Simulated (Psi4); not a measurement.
**UCAM-B3LYP/def2-SVPD run of C2H3F2 (SMILES [CH2]C(F)F)**

What is the energy change on altering one bond length of C2H3F2 at UCAM-B3LYP/def2-SVPD? 

Program for the calculation: Psi4 1.11.

2 further runs of the same task are left out: 2 set aside as unsound or not needed.

## (1) The molecule

C2H3F2 has 7 atoms, charge 0, and is taken as a doublet. As SMILES, `[CH2]C(F)F`. Geometry: relaxed at PBE0-D4/def2-TZVP. This is one conformer, not always the lowest.

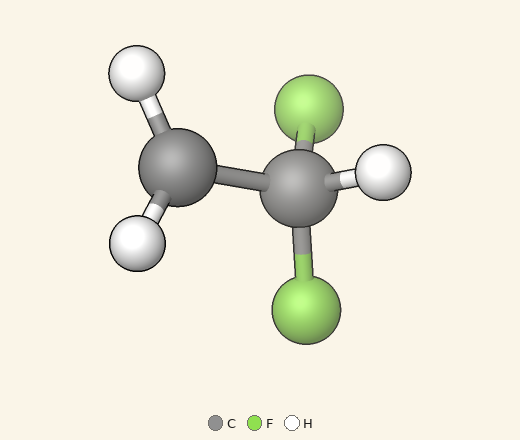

Viewed from a chosen angle; carbon grey, fluorine green, hydrogen white.

## (2) Energy and gradient at UCAM-B3LYP/def2-SVPD

c2h3f2.json

```json
{
 "schema_name": "qcschema_input",
 "schema_version": 1,
 "molecule": {
  "schema_name": "qcschema_molecule",
  "schema_version": 2,
  "symbols": ["C", "C", "F", "F", "H", "H", "H"],
  "geometry": [-0.88439183, 1.40425548, -0.04743213, 0.65913647, -0.91292669, -0.0179524, 0.94467409, -1.78465735, 2.38634615, -0.46449468, -2.77109439, -1.39631863, -1.9981964, 1.84815215, -1.70018659, -0.71053702, 2.74331542, 1.4841909, 2.56946061, -0.65554599, -0.79538573],
  "molecular_charge": 0,
  "molecular_multiplicity": 2,
  "fix_symmetry": "c1",
  "fix_com": true,
  "fix_orientation": true
 },
 "driver": "gradient",
 "model": {
  "method": "cam-b3lyp",
  "basis": "def2-SVPD"
 },
 "keywords": {
  "reference": "uks",
  "puream": true,
  "e_convergence": 1e-09,
  "d_convergence": 1e-08,
  "scf_type": "pk",
  "dft_radial_points": 99,
  "dft_spherical_points": 590,
  "maxiter": 200,
  "scf_properties": ["MULLIKEN_CHARGES", "QUADRUPOLE", "DIPOLE"]
 }
}
```

On the command line:

```console
$ psi4 --qcschema c2h3f2.json -n 1 --memory 1600MB
```

stdout (excerpt; [...] marks lines left out):

```text
[...]
  Running in c1 symmetry.
[...]
  Nuclear repulsion =  124.039882199504092
[...]
  Multiplicity = 2
[...]
  Nalpha       = 17
  Nbeta        = 16
[...]
    Number of basis functions: 110
[...]
   @UKS iter   1:  -277.25817216142394   -4.01051e-01   4.27224e-03 ADIIS/DIIS
[...]
   @UKS iter  13:  -277.35548972424328   -7.27596e-12   5.51965e-09 DIIS
[...]
   @S^2 Observed:                7.536582526E-01
[...]
    Orbital Energies [Eh]
    ---------------------
    Alpha Occupied:
       1A    -24.787233     2A    -24.786968     3A    -10.437508
       4A    -10.302139     5A     -1.330201     6A     -1.268285
       7A     -0.861882     8A     -0.729869     9A     -0.641156
      10A     -0.635657    11A     -0.596975    12A     -0.533499
      13A     -0.500197    14A     -0.499460    15A     -0.479180
      16A     -0.431799    17A     -0.325969
    Alpha Virtual:
      18A      0.053517    19A      0.077759    20A      0.108119
      21A      0.116087    22A      0.126972    23A      0.152972
      24A      0.163772    25A      0.167384    26A      0.208372
[...]
  @UKS Final Energy:  -277.35548972424328
   => Energetics <=
    Nuclear Repulsion Energy =            124.0398821995040919
    One-Electron Energy =                -628.3822448236878699
    Two-Electron Energy =                 251.1011113833426123
    DFT Exchange-Correlation Energy =     -24.1142384834021151
    Empirical Dispersion Energy =           0.0000000000000000
    VV10 Nonlocal Energy =                  0.0000000000000000
    Total Energy =                       -277.3554897242432844
[...]
 Multipole Moments:
 ------------------------------------------------------------------------------------
     Multipole            Electronic (a.u.)      Nuclear  (a.u.)        Total (a.u.)
 ------------------------------------------------------------------------------------
 L = 1.  Multiply by 2.5417464519 to convert [e a0] to [Debye]
 Dipole X            :         -2.6575707            2.8308097            0.1732390
 Dipole Y            :         34.9900748          -34.1178713            0.8722034
 Dipole Z            :         -7.8011316            7.5065591           -0.2945725
 Magnitude           :                                                    0.9367623
 L = 2.  Multiply by 1.3450342976 to convert [e a0^2] to [Debye ang]
 Quadrupole XX       :        -44.7178597           28.3729183          -16.3449414
 Quadrupole XY       :         21.2929672          -21.9773784           -0.6844113
[...]
  Mulliken Charges: (a.u.)
   Center  Symbol    Alpha    Beta     Spin     Total
       1     C     3.35692  2.24533  1.11159  0.39775
       2     C     2.40548  2.47080 -0.06532  1.12373
       3     F     4.70164  4.69559  0.00604 -0.39723
       4     F     4.70025  4.69522  0.00503 -0.39548
       5     H     0.61662  0.66565 -0.04904 -0.28227
       6     H     0.61451  0.66178 -0.04727 -0.27629
       7     H     0.60458  0.56562  0.03896 -0.17020
   Total alpha = 17.00000, Total beta = 16.00000, Total charge = -0.00000
[...]
  -Total Gradient:
     Atom            X                  Y                   Z
    ------   -----------------  -----------------  -----------------
       1       -0.000670984518     0.001200841609     0.000005258889
       2        0.000563763431    -0.000954861384     0.000093159916
       3       -0.000373430239     0.001237513822    -0.002724504373
       4        0.001211892892     0.002307461590     0.001454229903
       5        0.003020421914    -0.000755609709     0.004247597245
       6       -0.000407193989    -0.003162987522    -0.004250817165
       7       -0.003339325541     0.000138508416     0.001170649873
[...]
```

The result, in JSON:

```text
{
 "driver": "gradient",
 "model": {
  "method": "cam-b3lyp",
  "basis": "def2-SVPD"
 },
 "success": true,
 "return_result": [-0.0006709845182156331, 0.0012008416092154223, 5.2588892783277975e-06, 0.0005637634305446365, -0.0009548613835297926, 9.315991643337861e-05, -0.0003734302390806174, 0.0012375138224350463, -0.0027245043734043795, 0.0012118928919080535, 0.00230746158984077, 0.0014542299032876682, 0.0030204219139542826, -0.0007556097086883068, 0.0042475972450976285, -0.0004071939893257343, -0.0031629875221064196, -0.004250817164803106, -0.0033393255413050327, 0.0001385084157294568, 0.0011706498731563486],
 "properties": {
  "calcinfo_nbasis": 110,
  "calcinfo_nmo": 110,
  "calcinfo_nalpha": 17,
  "calcinfo_nbeta": 16,
  "calcinfo_natom": 7,
  "nuclear_repulsion_energy": 124.03988219950409,
  "return_energy": -277.3554897242433,
  "return_gradient": [-0.0006709845182156331, 0.0012008416092154223, 5.2588892783277975e-06, 0.0005637634305446365, -0.0009548613835297926, 9.315991643337861e-05, -0.0003734302390806174, 0.0012375138224350463, -0.0027245043734043795, 0.0012118928919080535, 0.00230746158984077, 0.0014542299032876682, 0.0030204219139542826, -0.0007556097086883068, 0.0042475972450976285, -0.0004071939893257343, -0.0031629875221064196, -0.004250817164803106, -0.0033393255413050327, 0.0001385084157294568, 0.0011706498731563486],
  "scf_one_electron_energy": -628.3822448236879,
  "scf_two_electron_energy": 251.1011113833426,
  "scf_xc_energy": -24.114238483402115,
  "scf_dipole_moment": [0.173239046083848, 0.8722034447542697, -0.2945725311787939],
  "scf_total_energy": -277.3554897242433,
  "scf_total_gradient": [-0.0006709845182156331, 0.0012008416092154223, 5.2588892783277975e-06, 0.0005637634305446365, -0.0009548613835297926, 9.315991643337861e-05, -0.0003734302390806174, 0.0012375138224350463, -0.0027245043734043795, 0.0012118928919080535, 0.00230746158984077, 0.0014542299032876682, 0.0030204219139542826, -0.0007556097086883068, 0.0042475972450976285, -0.0004071939893257343, -0.0031629875221064196, -0.004250817164803106, -0.0033393255413050327, 0.0001385084157294568, 0.0011706498731563486],
  "scf_iterations": 13
 }
}
```

It took 38 s on 1 thread of Intel Xeon 6975P-C (Granite Rapids), shared host; peak memory 0.68 GiB.

## (3) The distorted shape: the energy at UCAM-B3LYP/def2-SVPD

input.in

```
memory 1600 MB

molecule geom {
  0 2
  C     -0.32255357     2.33337713     0.64177934
  C      1.22097473     0.01619495     0.67125907
  F      1.50651234    -0.85553571     3.07555761
  F     -0.46449468    -2.77109439    -1.39631863
  H     -1.43635815     2.77727379    -1.01097513
  H     -0.14869877     3.67243706     2.17340236
  H      3.13129887     0.27357565    -0.10617426
  units bohr
  symmetry c1
  no_reorient
  no_com
}

set basis def2-SVPD
set reference uks
set puream true
set e_convergence 1e-09
set d_convergence 1e-08
set scf_type pk
set dft_radial_points 99
set dft_spherical_points 590
set maxiter 200

E, wfn = energy("cam-b3lyp", return_wfn=True)
```

On the command line:

```console
$ psi4 -i input.in -o input.out -n 1
```

input.out (excerpt; [...] marks lines left out):

```text
[...]
  Running in c1 symmetry.
[...]
  Nuclear repulsion =  109.515049532307145
[...]
  Multiplicity = 2
[...]
  Nalpha       = 17
  Nbeta        = 16
[...]
    Number of basis functions: 110
[...]
   @UKS iter   1:  -277.10742223041461   -7.79782e-01   5.33886e-03 ADIIS/DIIS
[...]
   @UKS iter  18:  -277.25970984704139   -1.48930e-11   8.18360e-09 DIIS
[...]
   @S^2 Observed:                7.837135842E-01
[...]
    Orbital Energies [Eh]
    ---------------------
    Alpha Occupied:
       1A    -24.837203     2A    -24.710530     3A    -10.474684
       4A    -10.346596     5A     -1.339886     6A     -1.129334
       7A     -0.897187     8A     -0.746237     9A     -0.648005
      10A     -0.609377    11A     -0.600495    12A     -0.540053
      13A     -0.491531    14A     -0.454673    15A     -0.411675
      16A     -0.410505    17A     -0.358018
    Alpha Virtual:
      18A     -0.062782    19A      0.041598    20A      0.066555
      21A      0.098122    22A      0.117773    23A      0.132757
      24A      0.146694    25A      0.164953    26A      0.169307
[...]
  @UKS Final Energy:  -277.25970984704139
   => Energetics <=
    Nuclear Repulsion Energy =            109.5150495323071453
    One-Electron Energy =                -599.6145848601229318
    Two-Electron Energy =                 236.8014582756192965
    DFT Exchange-Correlation Energy =     -23.9616327948449239
    Empirical Dispersion Energy =           0.0000000000000000
    VV10 Nonlocal Energy =                  0.0000000000000000
    Total Energy =                       -277.2597098470413925
[...]
 Multipole Moments:
 ------------------------------------------------------------------------------------
     Multipole            Electronic (a.u.)      Nuclear  (a.u.)        Total (a.u.)
 ------------------------------------------------------------------------------------
 L = 1.  Multiply by 2.5417464519 to convert [e a0] to [Debye]
 Dipole X            :        -15.7534394           16.3149279            0.5614885
 Dipole Y            :         13.6858439          -11.8189519            1.8668920
 Dipole Z            :        -23.6242605           24.0476343            0.4233738
 Magnitude           :                                                    1.9949437
[...]
```

It took 39 s on 1 thread of Intel Xeon 6975P-C (Granite Rapids), shared host; peak memory 0.68 GiB.

## (4) Summary of results

At UCAM-B3LYP/def2-SVPD:

| quantity | value |
| --- | --- |
| first shape: total energy | -277.35549 Eh |
| first shape: dipole moment | 2.38 D |
| first shape: HOMO energy (highest over α and β) | -8.87 eV |
| first shape: LUMO energy (lowest over α and β) | -1.44 eV |
| first shape: ⟨S²⟩ | 0.754 |
| first shape: largest force on an atom | 0.273 eV/Å |
| distorted shape: total energy | -277.25971 Eh |
| distorted shape: dipole moment | 5.07 D |
| distorted shape: HOMO energy (highest over α and β) | -9.74 eV |
| distorted shape: LUMO energy (lowest over α and β) | -3.03 eV |
| distorted shape: ⟨S²⟩ | 0.784 |
| energy change with the C2–F4 bond stretched from 1.361 to 2.042 Å | 2.606 eV |

**Reading.** With the C2–F4 bond stretched from 1.361 to 2.042 Å the energy rises by 2.61 eV (251 kJ/mol). The first shape isn't relaxed at this level, so the change isn't measured from a minimum. The largest force (first shape) is 0.27 eV/Å: the shape isn't a stationary point for this species at this level. Mulliken charges (first shape) run from -0.40 on F3 to +1.12 on C2; in a basis this large or diffuse they mean little.
